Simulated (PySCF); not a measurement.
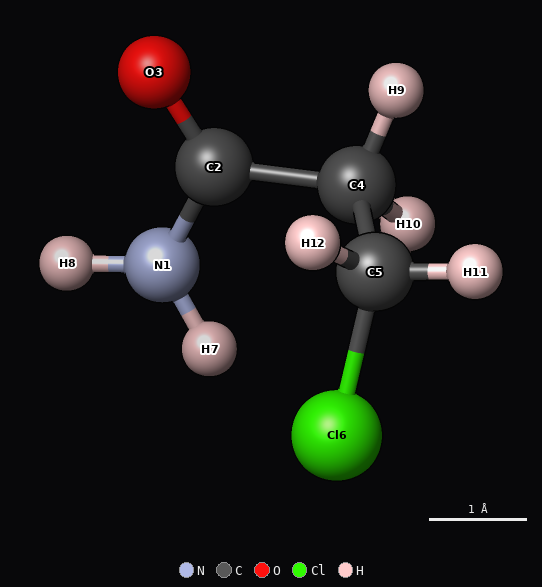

Fig. 1: The structure (ball-and-stick view, seen at a tilt; atoms are numbered from 1 in the order of the input). Bond lengths as drawn: C–C 1.52 to 1.53 Å, C–Cl 1.79 Å, C–H 1.09 Å, C–N 1.35 Å, C–O 1.21 Å and H–N 1.01 Å.

**NMR shielding calculation of C3H6ClNO**

- system: C3H6ClNO (3-chloropropionamide)
- method: GIAO PBE0/IGLO-II NMR shielding, non-relativistic, IEF-PCM methanol (PySCF 2.14.0)

The geometry comes from this level: GFN2-xTB. It belongs to a series of runs on one base structure; here: solvent methanol; PBE0/IGLO-II; damp 0.1. Figures and captions count atoms from 1; the log counts them from 0 in places.

**Input file**
```
{"job": {"kind": "nmr", "xc": "PBE0", "basis": "IGLO-II", "solvent": "methanol", "pop": true, "scf": {"damp": 0.1}}, "charge": 0, "multiplicity": 1}
N      1.603975     0.691284     0.363553
C      1.003713    -0.516344     0.309596
O      1.433947    -1.495596     0.873149
C     -0.260295    -0.545827    -0.548603
C     -1.463977    -0.009057     0.212960
Cl    -1.355912     1.758084     0.456120
H      1.136408     1.517861     0.031012
H      2.392930     0.803819     0.979543
H     -0.461341    -1.587345    -0.805132
H     -0.107083     0.025947    -1.464572
H     -2.386225    -0.182636    -0.342007
H     -1.534941    -0.460877     1.202512
```

The first line tells a small driver script what to run in PySCF; the rest is the geometry in Å.

Launch command:
```bash
OMP_NUM_THREADS=1 python <driver script> task.json out
```

**Log**
```
damping 0.10 in the first 6 cycles
final grid: 99808 points
cycle   1  E = -707.6196573733  dE =  8.038e-01  |g| = 8.353e-01  |ddm| = 2.660e+00
cycle   2  E = -707.4404504332  dE =  1.792e-01  |g| = 1.294e+00  |ddm| = 1.506e+00
cycle   3  E = -707.2039157595  dE =  2.365e-01  |g| = 1.851e+00  |ddm| = 1.829e+00
cycle   4  E = -706.0424947371  dE =  1.161e+00  |g| = 2.804e+00  |ddm| = 3.672e+00
cycle   5  E = -705.3370152311  dE =  7.055e-01  |g| = 3.888e+00  |ddm| = 4.216e+00
cycle   6  E = -696.1543343678  dE =  9.183e+00  |g| = 5.217e+00  |ddm| = 1.367e+01
cycle   7  E = -669.7170411421  dE =  2.644e+01  |g| = 1.324e+01  |ddm| = 2.280e+01
cycle   8  E = -699.6886000257  dE = -2.997e+01  |g| = 6.467e+00  |ddm| = 2.124e+01
cycle   9  E = -705.7281579078  dE = -6.040e+00  |g| = 3.288e+00  |ddm| = 3.685e+00
cycle  10  E = -707.1895194542  dE = -1.461e+00  |g| = 1.529e+00  |ddm| = 1.528e+00
cycle  11  E = -707.6028804489  dE = -4.134e-01  |g| = 8.481e-01  |ddm| = 1.180e+00
cycle  12  E = -707.7396074372  dE = -1.367e-01  |g| = 1.789e-01  |ddm| = 5.260e-01
cycle  13  E = -707.7439522336  dE = -4.345e-03  |g| = 1.061e-01  |ddm| = 1.435e-01
cycle  14  E = -707.7462082161  dE = -2.256e-03  |g| = 2.170e-02  |ddm| = 6.676e-02
cycle  15  E = -707.7462787624  dE = -7.055e-05  |g| = 9.625e-03  |ddm| = 2.187e-02
cycle  16  E = -707.7462970334  dE = -1.827e-05  |g| = 1.121e-03  |ddm| = 6.811e-03
cycle  17  E = -707.7462973042  dE = -2.708e-07  |g| = 2.812e-04  |ddm| = 8.819e-04
cycle  18  E = -707.7462973205  dE = -1.630e-08  |g| = 8.339e-05  |ddm| = 2.559e-04
cycle  19  E = -707.7462973219  dE = -1.419e-09  |g| = 2.681e-05  |ddm| = 7.629e-05
cycle  20  E = -707.7462973221  dE = -1.537e-10  |g| = 9.024e-06  |ddm| = 2.821e-05
converged SCF energy = -707.7462973221

GIAO shielding tensors (ppm)
atom      isotropic    diamagn.    paramagn.     s11        s22        s33       span
  0 N      141.394     320.868    -179.474     43.976    159.631    220.574    176.598
  1 C       13.704     247.091    -233.387    -67.632      8.791     99.952    167.584
  2 O      -35.475     400.186    -435.660   -276.504   -136.594    306.674    583.178
  3 C      145.436     246.559    -101.123    129.865    151.083    155.360     25.495
  4 C      140.433     237.925     -97.493    109.954    139.667    171.677     61.724
  5 Cl     863.699    1147.695    -283.997    694.660    823.401   1073.035    378.376
  6 H       26.036      31.188      -5.152     20.244     28.578     29.287      9.043
  7 H       27.058      30.357      -3.299     22.563     23.746     34.865     12.302
  8 H       29.663      30.243      -0.580     25.465     28.180     35.345      9.879
  9 H       29.351      30.394      -1.043     27.252     27.800     33.003      5.751
 10 H       27.816      27.920      -0.104     21.288     27.322     34.838     13.551
 11 H       28.097      28.126      -0.029     22.542     27.217     34.533     11.992
```

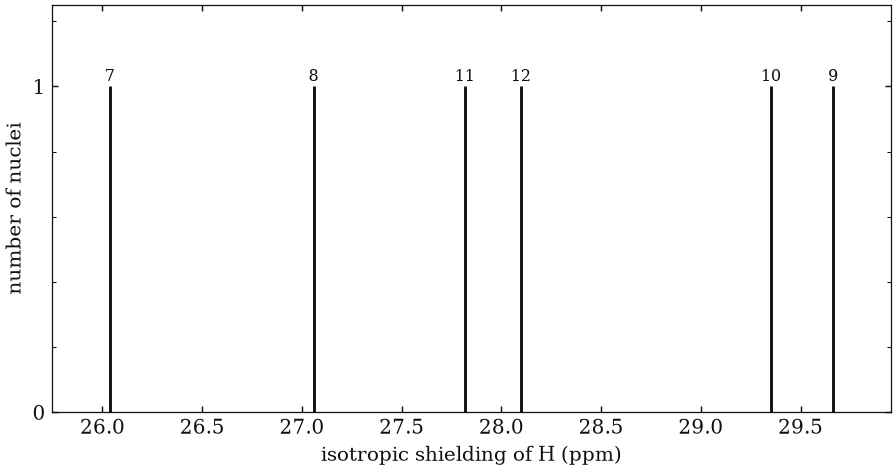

Fig. 2: Isotropic shieldings of the hydrogen nuclei in this fixed geometry, labelled by atom number; shielding grows to the right, so chemical shift grows to the left. The least shielded is H7 (26.0 ppm), the most shielded H9 (29.7 ppm).

**Results in brief**

- outcome: converged
- total energy: −707.746297 hartree
- HOMO: −7.52 eV
- LUMO: 0.56 eV
- dipole moment: 3.25 D
- isotropic shielding, N: 141.4 ppm
- isotropic shielding, C: 13.7 to 145.4 ppm
- isotropic shielding, O: −35.5 ppm
- isotropic shielding, Cl: 863.7 ppm
- isotropic shielding, H: 26.0 to 29.7 ppm
- hardware: 1 CPU thread, shared host
- wall time: 24 s
- peak memory: 0.91 GiB

**Remarks**

Settings chosen away from the usual ones: solvent methanol; PBE0/IGLO-II; damp 0.1.

Hardware used: one thread of Arm Neoverse V2. The machine was shared with other jobs.
